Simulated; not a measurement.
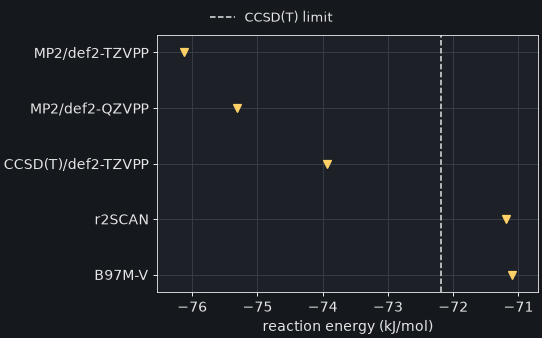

Electronic reaction energy of CH₆AlFSi (F[SiH2][CH2][AlH2]) + CH₆AlN (C[NH][AlH2]) → CH₇Al₂N (C[N]([AlH2])[AlH2]) + CH₅FSi (C[SiH2]F) (SMILES in brackets) at several levels (functionals in def2-TZVPP unless a basis is named), isolated molecules at PBE0-D4 triple-zeta geometries, minima by their frequencies, no zero-point or thermal terms. The line is frozen-core CCSD(T) at the basis limit (MP2 extrapolated from triple and quadruple zeta, plus CCSD(T) less MP2 in a smaller set). No dispersion term is added to r2SCAN. The distance of MP2/def2-TZVPP, MP2/def2-QZVPP and CCSD(T)/def2-TZVPP to the limit includes basis error.

Question: Which level comes closest to the line (CCSD(T) limit), and which misses most?

Answer: Closest r2SCAN (−71.2 kJ/mol), against −72.2 kJ/mol; farthest MP2/def2-TZVPP (−76.1 kJ/mol).

Question: Give the values.

Answer:
| level | kJ/mol | less CCSD(T) limit |
| --- | --- | --- |
| MP2/def2-TZVPP | −76.1 | −3.9 |
| MP2/def2-QZVPP | −75.3 | −3.1 |
| CCSD(T)/def2-TZVPP | −73.9 | −1.7 |
| r2SCAN | −71.2 | 1.0 |
| B97M-V | −71.1 | 1.1 |
| CCSD(T) limit | −72.2 | 0.0 |

Caveats: one conformer of each flexible molecule.
